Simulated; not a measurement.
## I(V) of Ir(111) / 3.5 Å vacuum / Pt(111)

How does Ir(111) / 3.5 Å vacuum / Pt(111) conduct as the bias rises, and where does the voltage fall?

Main program and level: unnamed code; plane-wave DFT, LDA, PAW files; density and current solved under bias between two reservoirs (Landauer), atoms on ideal sites; PAW set soft_1, in the first sound run; inputs show where later runs differ.

### 1. Starting point

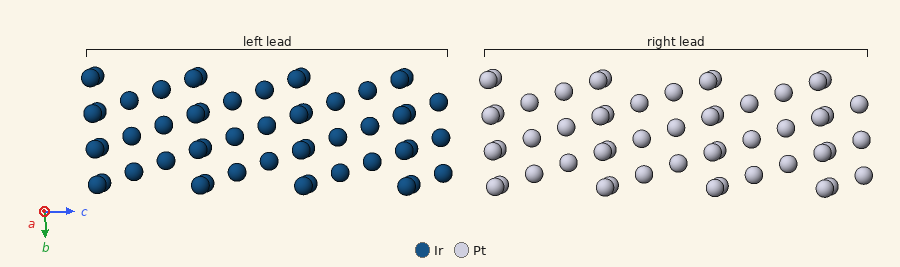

The starting structure, seen from the side, with the c axis across the page (iridium blue, platinum light grey). 1×3×1 cells are drawn. Some periodic images of atoms are drawn too.

The cell holds 22 atoms: 11 Ir and 11 Pt. Cell: a = 2.715 Å, b = 2.715 Å, c = 63.292 Å, α = 90.0°, β = 90.0°, γ = 120.0°. It derives from Ir and Pt. Regions: left lead, 11 atoms (11 Ir); right lead, 11 atoms (11 Pt). Vacuum lies along c.

### 2. The bias sweep

The density is solved on a 8×8 mesh with one point along the slab's normal, since vacuum closes the cell; the transmission takes a finer 18×18 mesh, because tunnelling weighs small parts of the zone. The current is taken at 300 K, and the energy step of 0.036 eV resolves that Fermi function; the density is filled with the wider smearing of 0.1 eV, which the coarser mesh needs. The outer part of each lead acts as a reservoir. Both signs of the bias are run because the two electrodes differ.

Contents of input.yaml:

```yaml
crystal:
  lattice:
    - [2.7148657757, 0.0, 0.0]
    - [-1.3574328878, 2.3511427296, 0.0]
    - [0.0, 0.0, 63.2916317932]
  atoms:
    - { symbol: Ir, position: [0.0, 0.0, 0.1105991393] }
    - { symbol: Ir, position: [0.3333333333, 0.6666666667, 0.145622389] }
    - { symbol: Ir, position: [0.6666666667, 0.3333333333, 0.1806456387] }
    - { symbol: Ir, position: [0.0, 0.0, 0.2156688883] }
    - { symbol: Ir, position: [0.3333333333, 0.6666666667, 0.250692138] }
    - { symbol: Ir, position: [0.6666666667, 0.3333333333, 0.2857153877] }
    - { symbol: Ir, position: [0.0, 0.0, 0.3207386374] }
    - { symbol: Ir, position: [0.3333333333, 0.6666666667, 0.3557618871] }
    - { symbol: Ir, position: [0.6666666667, 0.3333333333, 0.3907851368] }
    - { symbol: Ir, position: [0.0, 0.0, 0.4258083865] }
    - { symbol: Ir, position: [0.3333333333, 0.6666666667, 0.4608316362] }
    - { symbol: Pt, position: [0.0, 0.0, 0.5161312058] }
    - { symbol: Pt, position: [0.3333333333, 0.6666666667, 0.5534581713] }
    - { symbol: Pt, position: [0.6666666667, 0.3333333333, 0.5907851368] }
    - { symbol: Pt, position: [0.0, 0.0, 0.6281121023] }
    - { symbol: Pt, position: [0.3333333333, 0.6666666667, 0.6654390678] }
    - { symbol: Pt, position: [0.6666666667, 0.3333333333, 0.7027660333] }
    - { symbol: Pt, position: [0.0, 0.0, 0.7400929988] }
    - { symbol: Pt, position: [0.3333333333, 0.6666666667, 0.7774199642] }
    - { symbol: Pt, position: [0.6666666667, 0.3333333333, 0.8147469297] }
    - { symbol: Pt, position: [0.0, 0.0, 0.8520738952] }
    - { symbol: Pt, position: [0.3333333333, 0.6666666667, 0.8894008607] }
kpoints:
  mp_grid: { grid: [8, 8, 1] }
hamiltonian:
  xc: lda
  pseudopotentials: { kind: paw, paw: { folder: soft_1 }, xc_functional: pbe }
scf:
  occupations: { method: fermi_dirac, width: 0.1 }
  max_iter: 80
output:
  current_voltage:
    leads: [[4, 5], [15, 16]]
    bias: [0.8, -0.8, 1.6, -1.6]
    kmesh: [18, 18]
    de: 0.036
    electrode_ends: [10, 11]
  write_potential: true
  write_density: true
  volumetric_format: npy
  elf: true
```

Run with:

```console
dft run input.yaml --threads 4 --pin off --max-ram 15360MiB --backend cpu --events-out ev --progress --plain --runs-dir out
```

Numbers of over 12 decimals in the logs are rounded to 6 here.

Log:

```text
Engine: dft, aarch64-unknown-linux-gnu
Pseudopotentials: kind: paw
Pseudopotential: Ir, paw, valence charge 17, recommended cutoff 420 eV (normal), soft_1/Ir.paw
Pseudopotential: Pt, paw, valence charge 18, recommended cutoff 420 eV (normal), soft_1/Pt.paw
Functional definition: SPW92
  exchange = slater_x
  correlation = pw_c
Crystal: 22 atoms, lattice volume = 403.993 Å³
Basis set: ecut = 420 eV, 7993 PW (Γ)
Bands: 231, of which v1, the nominal top of the filled ones, is band 193 counted from 1 (192 counted from 0)
Symmetry: 6 space group operations
Space group: P3m1 (ITA 156), of the structure as read, at distance tolerance 7.4e-5 Å
k-points: 10 of 64 (time reversal used)
Non-local potential: Ir, projectors of the file, l = 0: 3, l = 1: 2, l = 2: 2, l = 3: 1
Non-local potential: Pt, projectors of the file, l = 0: 3, l = 1: 2, l = 2: 2, l = 3: 1
PAW form: soft (Blöchl's): semilocal exchange-correlation on the pseudo side does not see the compensation charge
PAW frozen core: Ir, regenerated for the run's functional, and the local potential with it (the file was generated under x = pbe(κ = 0.804, μ = 0.219515), c = pbe(β = 0.066725))
PAW frozen core: Pt, regenerated for the run's functional, and the local potential with it (the file was generated under x = pbe(κ = 0.804, μ = 0.219515), c = pbe(β = 0.066725))
PAW one-centre angular grid: Ir, 590 points (default); XC on 64 Gauss nodes
PAW one-centre angular grid: Pt, 590 points (default); XC on 64 Gauss nodes
Initial density: superposition of atomic densities (neutral atoms: chi_scale 0, normalization atom)
Initial wavefunctions: pseudopotential atomic-orbital guess
Functional: x = slater, c = lda
SCF iter   1: F=—  HF=-263036.262810 eV  |F-HF|=—  |Δ(HF+E_count)|=         —  Δρ=1.65e-1  dr2=2.18e4  ethr=3.10e-3  ⟨swp⟩=6.9  Hψ=8800  notcnv=0  defer=43
preconditioner: auto → LDOS  [metal: Δε(μ)=0.012 eV  Ē_g=7.566 eV  σ=0.100 eV  W_gap=0.03  n_scr=108 (ndim 8)  ℏωp=26.7 eV  f_vac=0.173  D(μ)=24.75/eV (n_scr^D=312)  β→1.0]
SCF iter   2: F=—  HF=-263026.512185 eV  |F-HF|=—  |Δ(HF+E_count)|=    9.75e0  Δρ=1.11e-1  dr2=3.61e3  ethr=3.10e-3  ⟨swp⟩=3.0  Hψ=5715  notcnv=0  defer=120
SCF iter   3: F=—  HF=-263016.112569 eV  |F-HF|=—  |Δ(HF+E_count)|=    1.04e1  Δρ=2.63e-2  dr2=8.12e2  ethr=3.10e-3  ⟨swp⟩=2.3  Hψ=4722  notcnv=0  defer=126
SCF iter   4: F=—  HF=-263015.422229 eV  |F-HF|=—  |Δ(HF+E_count)|=   6.90e-1  Δρ=7.67e-3  dr2=1.11e1  ethr=3.10e-3  ⟨swp⟩=1.9  Hψ=2993  notcnv=0  defer=122
SCF iter   5: F=—  HF=-263015.390224 eV  |F-HF|=—  |Δ(HF+E_count)|=   3.20e-2  Δρ=3.14e-3  dr2=9.54e-1  ethr=2.87e-3  ⟨swp⟩=2.1  Hψ=2972  notcnv=0  defer=114
SCF iter   6: F=—  HF=-263015.352952 eV  |F-HF|=—  |Δ(HF+E_count)|=   3.73e-2  Δρ=1.28e-3  dr2=3.13e-1  ethr=2.48e-4  ⟨swp⟩=1.9  Hψ=3150  notcnv=0  defer=114
SCF iter   7: F=—  HF=-263015.352246 eV  |F-HF|=—  |Δ(HF+E_count)|=   7.06e-4  Δρ=6.02e-4  dr2=2.13e-2  ethr=8.14e-5  ⟨swp⟩=1.4  Hψ=2351  notcnv=0  defer=114
SCF iter   8: F=—  HF=-263015.352013 eV  |F-HF|=—  |Δ(HF+E_count)|=   2.33e-4  Δρ=2.29e-4  dr2=1.02e-3  ethr=5.54e-6  ⟨swp⟩=1.5  Hψ=2692  notcnv=0  defer=114
SCF iter   9: F=—  HF=-263015.352019 eV  |F-HF|=—  |Δ(HF+E_count)|=   6.69e-6  Δρ=8.98e-5  dr2=7.09e-4  ethr=2.65e-7  ⟨swp⟩=1.8  Hψ=2893  notcnv=0  defer=114
SCF iter  10: F=—  HF=-263015.351975 eV  |F-HF|=—  |Δ(HF+E_count)|=   4.43e-5  Δρ=2.44e-5  dr2=6.02e-5  ethr=1.84e-7  ⟨swp⟩=1.1  Hψ=2295  notcnv=0  defer=114
SCF iter  11: F=—  HF=-263015.353022 eV  |F-HF|=—  |Δ(HF+E_count)|=   1.05e-3  Δρ=1.07e-5  dr2=3.35e-6  ethr=1.56e-8  ⟨swp⟩=1.8  Hψ=2877  notcnv=0  defer=114
SCF iter  12: F=—  HF=-263015.353022 eV  |F-HF|=—  |Δ(HF+E_count)|=   3.87e-8  Δρ=3.06e-6  dr2=3.30e-7  ethr=8.71e-10  ⟨swp⟩=2.1  Hψ=3734  notcnv=0  defer=114
SCF iter  13: F=-263015.353022 eV  HF=-263015.353022 eV  |F-HF|=4.95e-8  |Δ(HF+E_count)|=   1.16e-9  Δρ=1.61e-6  dr2=5.32e-8  ethr=2.60e-11  ⟨swp⟩=12.5  Hψ=7824  notcnv=0
SCF 1 converged in 13 iterations: F = -263015.353022 eV  dr2 = 5.32e-8
  greatest PAW one-centre occupation: 1.000 electrons in one spin orbital (limit 2), on the Ir atom at site 2 (counted from 0), in its partial waves of l = 0
bias +0 V, iteration  1: dr2 1.35e-1 eV, mean Fermi level 18.0000 eV
bias +0 V, iteration  2: dr2 3.20e-3 eV, mean Fermi level 18.0008 eV
bias +0 V, iteration  3: dr2 1.41e-3 eV, mean Fermi level 18.0019 eV
bias +0 V, iteration  4: dr2 2.24e-4 eV, mean Fermi level 18.0019 eV
bias +0 V, iteration  5: dr2 5.65e-5 eV, mean Fermi level 18.0019 eV
bias +0 V, iteration  6: dr2 1.02e-5 eV, mean Fermi level 18.0019 eV
bias +0 V, iteration  7: dr2 5.65e-7 eV, mean Fermi level 18.0020 eV
bias +0 V, iteration  8: dr2 1.39e-7 eV, mean Fermi level 18.0020 eV
bias +0 V, iteration  9: dr2 3.17e-8 eV, mean Fermi level 18.0020 eV
bias +0.8 V, iteration  1: dr2 3.55e3 eV, mean Fermi level 18.0693 eV
bias +0.8 V, iteration  2: dr2 6.12e2 eV, mean Fermi level 18.0520 eV
bias +0.8 V, iteration  3: dr2 2.84e1 eV, mean Fermi level 18.0100 eV
bias +0.8 V, iteration  4: dr2 7.49e-2 eV, mean Fermi level 18.0139 eV
bias +0.8 V, iteration  5: dr2 6.01e-3 eV, mean Fermi level 18.0157 eV
bias +0.8 V, iteration  6: dr2 6.69e-4 eV, mean Fermi level 18.0161 eV
bias +0.8 V, iteration  7: dr2 1.55e-4 eV, mean Fermi level 18.0158 eV
bias +0.8 V, iteration  8: dr2 4.41e-6 eV, mean Fermi level 18.0157 eV
bias +0.8 V, iteration  9: dr2 1.25e-6 eV, mean Fermi level 18.0157 eV
bias +0.8 V, iteration 10: dr2 2.33e-7 eV, mean Fermi level 18.0157 eV
bias +0.8 V, iteration 11: dr2 5.20e-9 eV, mean Fermi level 18.0157 eV
bias -0.8 V, iteration  1: dr2 1.74e1 eV, mean Fermi level 17.9962 eV
bias -0.8 V, iteration  2: dr2 2.11e0 eV, mean Fermi level 17.9942 eV
bias -0.8 V, iteration  3: dr2 2.75e-2 eV, mean Fermi level 17.9953 eV
bias -0.8 V, iteration  4: dr2 2.04e-3 eV, mean Fermi level 17.9954 eV
bias -0.8 V, iteration  5: dr2 1.55e-3 eV, mean Fermi level 17.9938 eV
bias -0.8 V, iteration  6: dr2 2.78e-4 eV, mean Fermi level 17.9940 eV
bias -0.8 V, iteration  7: dr2 5.67e-5 eV, mean Fermi level 17.9942 eV
bias -0.8 V, iteration  8: dr2 2.99e-6 eV, mean Fermi level 17.9942 eV
bias -0.8 V, iteration  9: dr2 4.18e-7 eV, mean Fermi level 17.9942 eV
bias -0.8 V, iteration 10: dr2 6.62e-7 eV, mean Fermi level 17.9942 eV
bias -0.8 V, iteration 11: dr2 9.75e-8 eV, mean Fermi level 17.9942 eV
bias +1.6 V, iteration  1: dr2 9.70e1 eV, mean Fermi level 18.0448 eV
bias +1.6 V, iteration  2: dr2 1.00e2 eV, mean Fermi level 18.0299 eV
bias +1.6 V, iteration  3: dr2 9.31e0 eV, mean Fermi level 18.0362 eV
bias +1.6 V, iteration  4: dr2 1.05e-1 eV, mean Fermi level 18.0371 eV
bias +1.6 V, iteration  5: dr2 8.75e-3 eV, mean Fermi level 18.0374 eV
bias +1.6 V, iteration  6: dr2 6.05e-3 eV, mean Fermi level 18.0365 eV
bias +1.6 V, iteration  7: dr2 2.10e-2 eV, mean Fermi level 18.0347 eV
bias +1.6 V, iteration  8: dr2 2.23e-3 eV, mean Fermi level 18.0356 eV
bias +1.6 V, iteration  9: dr2 3.99e-4 eV, mean Fermi level 18.0359 eV
[...]
bias -1.6 V, iteration  5: dr2 6.34e-2 eV, mean Fermi level 17.9983 eV
bias -1.6 V, iteration  6: dr2 6.14e-2 eV, mean Fermi level 17.9919 eV
bias -1.6 V, iteration  7: dr2 5.30e-3 eV, mean Fermi level 17.9941 eV
bias -1.6 V, iteration  8: dr2 5.25e-4 eV, mean Fermi level 17.9952 eV
bias -1.6 V, iteration  9: dr2 2.12e-4 eV, mean Fermi level 17.9948 eV
bias -1.6 V, iteration 10: dr2 3.80e-4 eV, mean Fermi level 17.9939 eV
bias -1.6 V, iteration 11: dr2 9.09e-6 eV, mean Fermi level 17.9945 eV
bias -1.6 V, iteration 12: dr2 1.95e-5 eV, mean Fermi level 17.9947 eV
bias -1.6 V, iteration 13: dr2 5.92e-7 eV, mean Fermi level 17.9947 eV
bias -1.6 V, iteration 14: dr2 4.33e-7 eV, mean Fermi level 17.9946 eV
bias -1.6 V, iteration 15: dr2 2.35e-7 eV, mean Fermi level 17.9946 eV
bias -1.6 V, iteration 16: dr2 3.01e-8 eV, mean Fermi level 17.9946 eV
transmission: 134 of 1332 steps passed
transmission: 269 of 1332 steps passed
[...]
transmission: 1332 of 1332 steps passed
WARN: The output density's exchange-correlation potential varies sharply where the density is thin. Do not read a vacuum level from v_tot or v_xc, or from such a field of the output density. On a cell that repeats whose density bears no net charge and no dipole along the vacuum's axis use v_es (v_loc + v_h of the components); under efield.dipole_correction with no amplitude use v_es + v_field, which holds any externa [...]
SCF converged after 13 iterations
Free energy (F): -263015.353022 eV
Harris-Foulkes:  -263015.353022 eV  (|F-HF|=4.95e-8)
Internal energy: -263014.237811 eV  (E = F + TS)
E sigma→0 (E₀):  -263014.795417 eV
Entropy (-TS):   -1.115211 eV (-50.691 meV/atom)
Fermi energy:    17.998271 eV
--- Per-component energies (eV) ---
  E_band       = -4817.104815
  E_kinetic    = 12508.381307
  E_local      = -721356.641737  (includes V_loc(G=0)·N_el)
  E_nonlocal   = 4487.425701
  E_hartree    = 356029.857511
  E_xc         = -5059.191814
  E_vxc        = -5802.186009  (∫ρ·V_xc dr)
  E_paw        = -200210.165899  (= ΣΔE_a)
  E_vpaw       = -6713.873214  (= ΣTr[D̂ρ^β])
  E_aug_tail   = 0.015790  (compensation charges beyond the density's cutoff)
  E_ewald      = 290576.449824
  E_core_change = 9.631504  (= ΣΔE_core)
  E_smearing   = -1.115211  (= −TS)
  E_closure    = -0.000000  (closes the sum)
  Σ components = -263015.353022   (vs F -263015.353022, Δ=0.00e0)
--- Band table (eV; the first three rows and the last of 10) ---
  k-point 0: bands = [... 189 lower, 16.7805, 16.8084, 16.8084, 16.9473, 16.9473, 17.0210, 17.0210, 17.0300, ... 34 higher]
  k-point 1: bands = [... 189 lower, 16.6425, 16.6611, 16.7918, 16.8766, 16.9177, 16.9780, 17.0112, 17.1194, ... 34 higher]
  k-point 2: bands = [... 189 lower, 16.8369, 16.8838, 17.0273, 17.0314, 17.0431, 17.2187, 17.2458, 17.3864, ... 34 higher]
  k-point 9: bands = [... 189 lower, 18.0956, 18.1169, 18.3281, 18.4089, 18.5069, 18.6639, 18.6781, 18.8303, ... 34 higher]
--- Current–voltage curve ---
  leads      : [4, 5] from 7.00 to 29.17 and [15, 16] from 32.67 to 56.29 Å, reservoirs outside 21.11 and 41.26
  electrodes : end at 29.17 and 32.67 Å
  density    : 252 bands, filled at a thermal energy of 1.000e-1 eV; current at 300 K
  bias (V)   current (A)   every other point   every other energy   edges, levels   drop (V)   electrons moved   misfit (meV)   iterations
        +0      0.0000e0            0.0000e0             0.0000e0        0.0000e0     +0.000            0.00e0           31.8   9
      +0.8     2.4592e-5           2.4693e-5            2.4597e-5       1.5533e-9     +0.695           1.27e-2           41.4   11
      -0.8    -3.8467e-5          -3.8119e-5           -3.8498e-5       3.1478e-7     -0.609          -9.09e-3           34.3   11
      +1.6     4.6648e-5           4.3030e-5            4.6637e-5       3.5663e-8     +1.395           2.41e-2           54.5   16
      -1.6    -6.4947e-5          -6.6089e-5           -6.4975e-5       6.9796e-8     -1.297          -1.96e-2           38.1   16
  At 0 V the conductance is 3.6657e-5 S, 5.7429e14 S/m².
```

Elapsed: 15 min, on 4 threads of Arm Neoverse V1, shared host; peak memory 2.7 GiB; 51 min of CPU time.

This step gave:

| Item | Value |
| --- | --- |
| free energy | -263015.3530 eV |
| energy at zero smearing | -263014.7954 eV |
| Fermi energy | 18.00 eV |
| conductance at 0 V | 5.74e14 S/m² |
| conductance at 0 V per cell | 0.4731 G₀ |
| current at 0.8 V | 2.46e-5 A |
| voltage drop at 0.8 V | 0.6955 V |
| current at -0.8 V | -3.85e-5 A |
| voltage drop at -0.8 V | -0.6090 V |
| current at 1.6 V | 4.66e-5 A |
| voltage drop at 1.6 V | 1.395 V |
| current at -1.6 V | -6.49e-5 A |
| voltage drop at -1.6 V | -1.297 V |
| cell area | 6.383 Å² |
| I/V at the lowest positive bias, per cell | 0.3967 G₀ |

Cell area 6.383 Å². Current through one cell, I against bias:

| bias (V) | current through one cell, I (μA) |
| --- | --- |
| -1.60 | -64.9 |
| -0.80 | -38.5 |
| 0.00 | 0 |
| 0.80 | 24.6 |
| 1.60 | 46.6 |

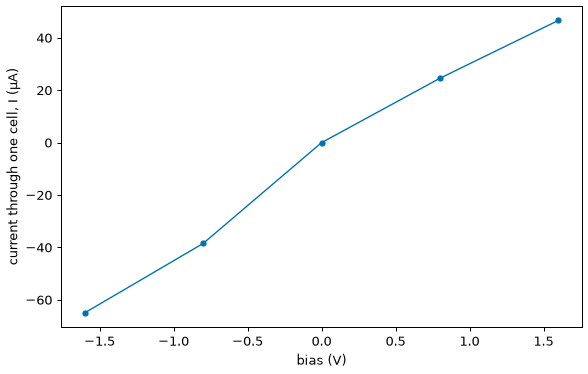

Current through one cell, I, plotted against bias.

Curves for up to five of the biases; the window between the two Fermi levels is ±V/2. Transmission per spin, zone mean against energy, zero at the mean Fermi level; read off at these points:

| energy (eV) | 0 V | 0.8 V | -0.8 V | 1.6 V | -1.6 V |
| --- | --- | --- | --- | --- | --- |
| -1.04 | - | - | - | 0.419 | 0.506 |
| -1.00 | - | - | - | 0.390 | 0.519 |
| -0.80 | - | - | - | 0.434 | 0.450 |
| -0.72 | - | - | - | 0.444 | 0.485 |
| -0.65 | - | 0.471 | 0.702 | 0.433 | 0.547 |
| -0.60 | - | 0.500 | 0.693 | 0.418 | 0.580 |
| -0.54 | - | 0.504 | 0.635 | 0.404 | 0.660 |
| -0.40 | - | 0.485 | 0.625 | 0.411 | 0.626 |
| -0.20 | 0.558 | 0.431 | 0.716 | 0.355 | 0.618 |
| -0.14 | 0.531 | 0.429 | 0.744 | 0.353 | 0.613 |
| 0.00 | 0.472 | 0.437 | 0.664 | 0.367 | 0.579 |
| 0.20 | 0.442 | 0.324 | 0.540 | 0.363 | 0.557 |
| 0.40 | - | 0.372 | 0.420 | 0.327 | 0.414 |
| 0.50 | - | 0.392 | 0.397 | 0.337 | 0.372 |
| 0.60 | - | 0.376 | 0.382 | 0.364 | 0.359 |
| 0.80 | - | - | - | 0.397 | 0.345 |
| 1.00 | - | - | - | 0.399 | 0.330 |

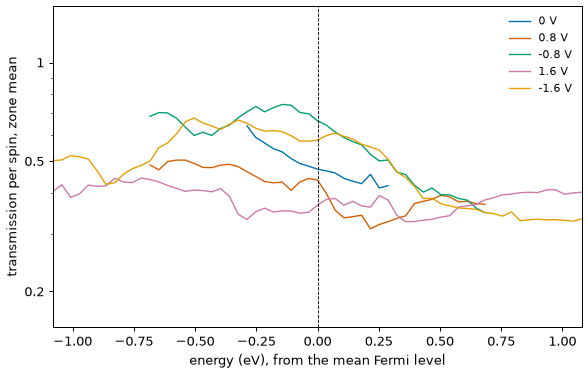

Transmission per spin, zone mean against energy.

Table of open channels of the leads at 0 V, zone mean by energy, zero at the Fermi level:

| energy (eV) | channels left | channels right |
| --- | --- | --- |
| -0.288 | 1.45 | 1.83 |
| -0.252 | 1.45 | 1.77 |
| -0.216 | 1.45 | 1.77 |
| -0.180 | 1.45 | 1.68 |
| -0.144 | 1.41 | 1.72 |
| -0.108 | 1.41 | 1.63 |
| -0.072 | 1.49 | 1.53 |
| -0.036 | 1.52 | 1.48 |
| 0.000 | 1.56 | 1.43 |
| 0.036 | 1.65 | 1.39 |
| 0.072 | 1.69 | 1.26 |
| 0.108 | 1.69 | 1.13 |
| 0.144 | 1.73 | 1.06 |
| 0.180 | 1.77 | 1.02 |
| 0.216 | 1.88 | 1.04 |
| 0.252 | 1.78 | 1.06 |
| 0.288 | 1.78 | 1.06 |

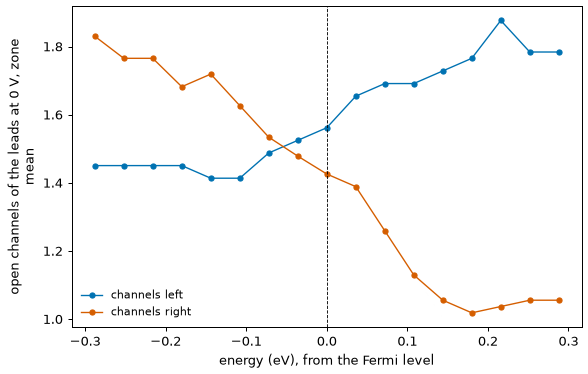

Open channels of the leads at 0 V, zone mean against energy.

The Hartree potential energy less that at 0 V, planar mean (0.8 V) oscillates, so the rows of the table below give means over windows of 5 Å about each position, cut where the curve ends. Its maxima inside the range that stand out by 2 % of the span (Å: eV): 6.3: 0.415, 15.9: 0.402, 18.2: 0.394, 20.3: 0.375, 22.6: 0.375, 24.7: 0.369, 26.9: 0.356, 33.6: -0.296, 36.3: -0.325, 38.5: -0.321, 40.8: -0.325, 43.3: -0.331, 45.7: -0.341, 47.9: -0.355. Its minima: 15.0: 0.382, 17.0: 0.366, 19.2: 0.350, 21.6: 0.340, 23.9: 0.333, 25.7: 0.320, 32.7: -0.325, 35.1: -0.359, 37.4: -0.354, 39.6: -0.365, 42.0: -0.365, 44.5: -0.376, 46.8: -0.382, 57.0: -0.387.

Hartree potential energy less that at 0 V, planar mean against z; means over each step:

| z (Å) | 0.8 V (eV) | -0.8 V (eV) | 1.6 V (eV) | -1.6 V (eV) |
| --- | --- | --- | --- | --- |
| 0 | 0.108 | -0.109 | 0.229 | -0.201 |
| 5 | 0.350 | -0.349 | 0.711 | -0.681 |
| 10 | 0.410 | -0.401 | 0.829 | -0.796 |
| 15 | 0.390 | -0.372 | 0.787 | -0.749 |
| 20 | 0.362 | -0.327 | 0.725 | -0.687 |
| 25 | 0.342 | -0.298 | 0.681 | -0.643 |
| 30 | 0.107 | -0.102 | 0.166 | -0.267 |
| 35 | -0.330 | 0.286 | -0.677 | 0.581 |
| 40 | -0.341 | 0.291 | -0.689 | 0.627 |
| 45 | -0.354 | 0.333 | -0.704 | 0.688 |
| 50 | -0.374 | 0.375 | -0.741 | 0.764 |
| 55 | -0.385 | 0.390 | -0.762 | 0.791 |
| 60 | -0.228 | 0.227 | -0.437 | 0.468 |

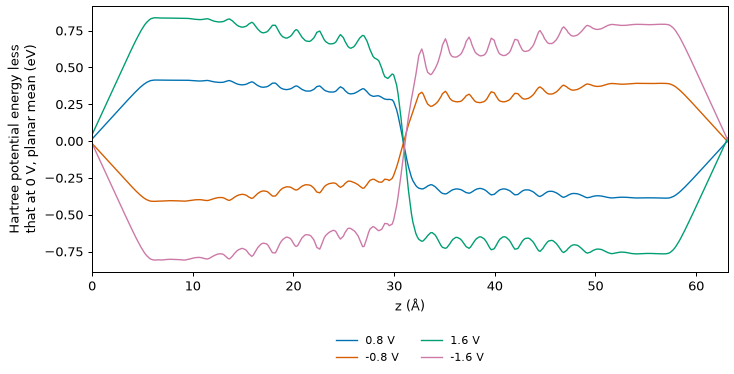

Hartree potential energy less that at 0 V, planar mean, plotted against z.

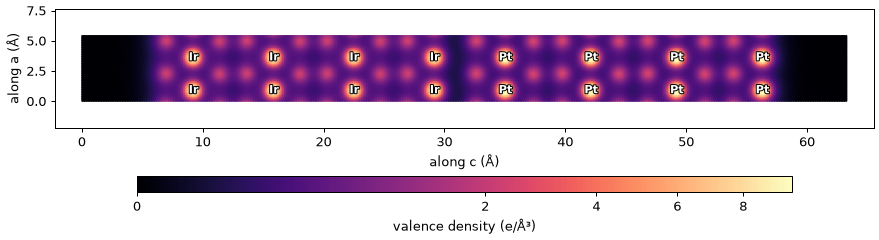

Valence density in the ca plane at fractional y = 0.667, with atoms of Ir and Pt within 0.2 Å of it. It is the smooth field of the valence electrons, not physical close to the nuclei. The colour scale is stretched toward low values.

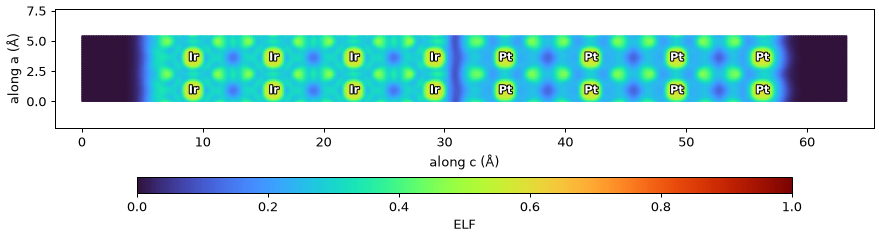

ELF in the ca plane at fractional y = 0.667, with atoms of Ir and Pt within 0.2 Å of it. It is the smooth field of the valence electrons, not physical close to the nuclei.

(Continued in part 2 of 2.)

[Logs are printed without paths, hosts, clocks, repeated set-up lines and the standing remarks that a program may print on its own settings, such as how far it seeks lower states.]

[Hosts, paths, dates, database ids (printed as entryN), source tags and the programs' standing remarks are cut or masked in the printed files.]
